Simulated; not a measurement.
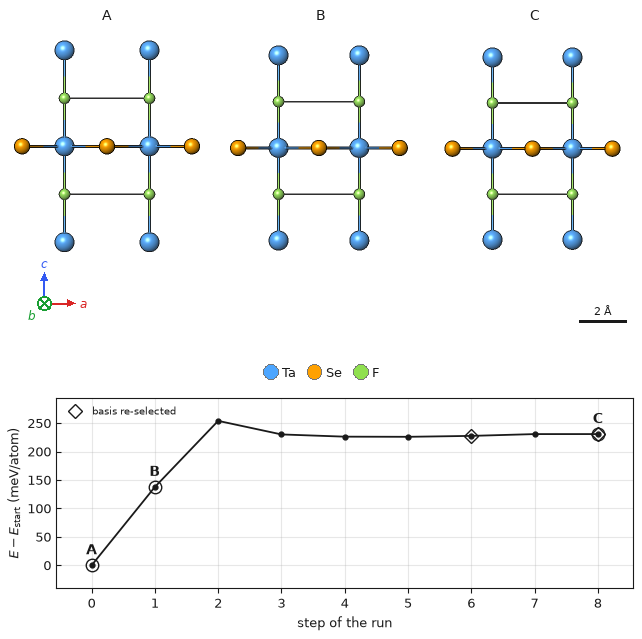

Frames of a relaxation of a crystal of TaSeF (a generated structure, set up in P4/mmm), marked on the history of the run. The picture is a ball-and-stick view of the cell of the calculation, seen along the b axis.

The run lets cell and atoms move.

All numbers below come from Kohn-Sham DFT of a periodic cell, PBE, built-in PAW.

The input:
```yaml
crystal:
  lattice:
    - [3.6698, 0.0, 0.0]
    - [0.0, 3.6698, 0.0]
    - [0.0, 0.0, 4.14531]
  atoms:
    - { symbol: Ta, position: [0.0, 0.0, 0.5] }
    - { symbol: Se, position: [0.5, 0.5, 0.5] }
    - { symbol: F, position: [0.0, 0.0, 0.0] }
hamiltonian:
  xc: pbe
  pseudopotentials: { kind: paw }
kpoints:
  mp_grid: { grid: [7, 7, 7] }
scf:
  occupations: { method: fermi_dirac, width: 0.05 }
output:
  forces: true
  stress: true
  eigenvalues: true
relax:
  f_tol: 0.01
  max_steps: 40
  cell: { stress_tol: 0.05, p_target: 30.0 }
```

Run as
```bash
dft run input.yaml --threads 2 --pin off --max-ram 5632MiB --backend cpu --events-out ev --progress --plain --runs-dir out
```

> What happens along the run?

After 6 accepted moves (8 points after the start) the energy has risen by 231 meV per atom. With the target pressure of 30 GPa, the enthalpy E + pV changes by −317 meV per atom. All forces vanish by symmetry, so only the cell relaxes. Pressure: −0.13 GPa at the start and 30.00 GPa at the end. At 2 points the geometry stayed and the basis and grid were re-selected for the new cell (energy shift of 1.6 meV per atom at most each time). The atoms keep their places relative to the cell (all moves are under 0.005 Å). Cell: a = b 3.670 → 3.455 Å (−5.9 %), c 4.145 → 3.941 Å (−4.9 %). Volume −15.7 %. Near-neighbour distances that change, for instance: Se–Ta 2.595 → 2.443 Å, F–Ta 2.073 → 1.971 Å. The space group stays P4/mmm (No. 123). From step 0 to 1: volume −12.7 %, energy +138 meV per atom. From step 1 to 8: volume −3.5 %, energy +93.0 meV per atom.

```json
{"step": "0", "E − E(0), meV/atom": "0.00", "pressure, GPa": "-0.13", "volume, Å³/atom": "18.609", "note": ""}
{"step": "1", "E − E(0), meV/atom": "137.86", "pressure, GPa": "21.97", "volume, Å³/atom": "16.252", "note": ""}
{"step": "2", "E − E(0), meV/atom": "254.11", "pressure, GPa": "32.29", "volume, Å³/atom": "15.553", "note": ""}
{"step": "3", "E − E(0), meV/atom": "230.26", "pressure, GPa": "30.36", "volume, Å³/atom": "15.675", "note": ""}
{"step": "4", "E − E(0), meV/atom": "226.33", "pressure, GPa": "30.02", "volume, Å³/atom": "15.696", "note": ""}
{"step": "5", "E − E(0), meV/atom": "226.08", "pressure, GPa": "30.00", "volume, Å³/atom": "15.697", "note": ""}
{"step": "6", "E − E(0), meV/atom": "227.68", "pressure, GPa": "29.73", "volume, Å³/atom": "15.697", "note": "same geometry, new basis"}
{"step": "7", "E − E(0), meV/atom": "230.86", "pressure, GPa": "30.00", "volume, Å³/atom": "15.680", "note": ""}
{"step": "8", "E − E(0), meV/atom": "230.89", "pressure, GPa": "30.00", "volume, Å³/atom": "15.680", "note": "same geometry, new basis"}
```

Run time: the PBE cell relaxation behind this (3 atoms in its input) took 15 s (wall time) on 2 threads of Arm Neoverse V2, with a peak memory of 0.37 GiB. The host was shared, so the time is rough. The program was a development build.
